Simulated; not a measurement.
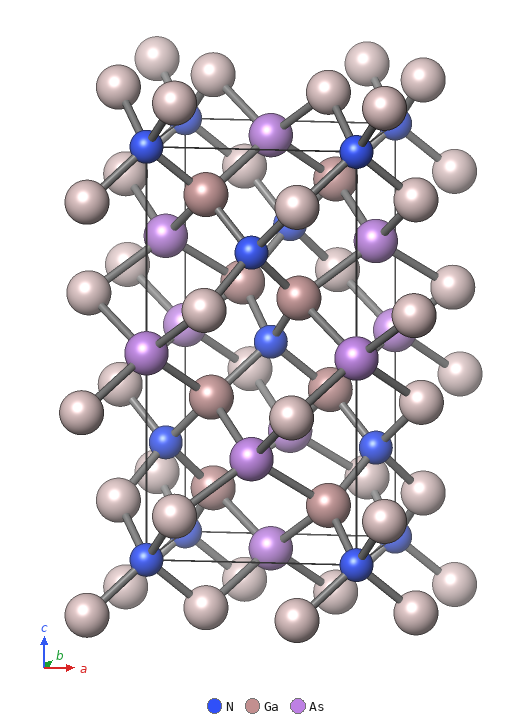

The image is a ball-and-stick drawing of a crystal, viewed slightly off an axis. The conventional unit cell is outlined; an atom on or near a face, edge or corner is repeated at each equivalent position. The bonded neighbours beyond the faces are included, in fainter colours.

Ga2AsN, space group I-42d (No. 122), a = 5.099 Å, b = 5.099 Å, c = 9.954 Å, α = 90.00°, β = 90.00°, γ = 90.00°. The initial geometry was a structure type filled with these elements by a generator (whether the compound takes this form wasn't checked). Earlier steps of the study, as a rule a relaxation of our own, may have changed the cell and positions, so they can lie some per cent off the listed ones. It was run through an electronic-structure code as a DFT input.

This one geometry was computed with an electronic-structure code (DFT, plane waves, PAW) at five levels of theory: PBE, PBE0, PBE with spin-orbit coupling, HSE06 and r2SCAN. It was relaxed beforehand with r2SCAN.

Which level gives the highest pressure at this volume, and what does that say about its equilibrium volume?

Highest: PBE (3.9 GPa) and PBE with spin-orbit coupling (3.9 GPa), which points to the largest equilibrium volume. Lowest, with the smallest volume: PBE0 (0.0 GPa), HSE06 (0.2 GPa) and r2SCAN (0.0 GPa). Levels within 0.5 GPa of each other can't be told apart.

How does the band gap change with the level of theory?

PBE with spin-orbit coupling: a gap of 0.60 eV, direct; PBE: a gap of 0.62 eV, direct; r2SCAN: a gap of 1.00 eV, direct; HSE06: a gap of 1.53 eV, direct; PBE0: a gap of 2.16 eV, direct.

Collect the results in a table.

| level | cutoff (eV) | k-mesh of the run's cell | gap (eV) | pressure (GPa) |
| --- | --- | --- | --- | --- |
| PBE | 420 | 8×8×8 | 0.62 | 3.9 |
| PBE0 | 420 | 4×4×4 | 2.16 | 0.0 |
| PBE with spin-orbit coupling | 420 | 8×8×8 | 0.60 | 3.9 |
| HSE06 | 420 | 4×4×4 | 1.53 | 0.2 |
| r2SCAN | 500 | 8×8×8 | 1.00 | 0.0 |

Gaps are taken on the k-mesh, the band path or extra points of each run.

Run times: 5 timed runs behind this (inputs of 8 atoms) took 15 s to 2.3 min of wall time each (median 1.7 min), on 4 threads of Arm Neoverse V2. Of these: PBE band structure, 15 s; r2SCAN single point, 21 s; HSE06 single point, 2.1 min; PBE0 single point, 2.3 min. Launch command: `dft run input.yaml --threads 4 --pin off --max-ram 6451MiB --backend cpu --events-out ev --progress --plain --runs-dir out`. This isn't a like-for-like benchmark. The hosts were shared, so the times are rough. The program was a development build.
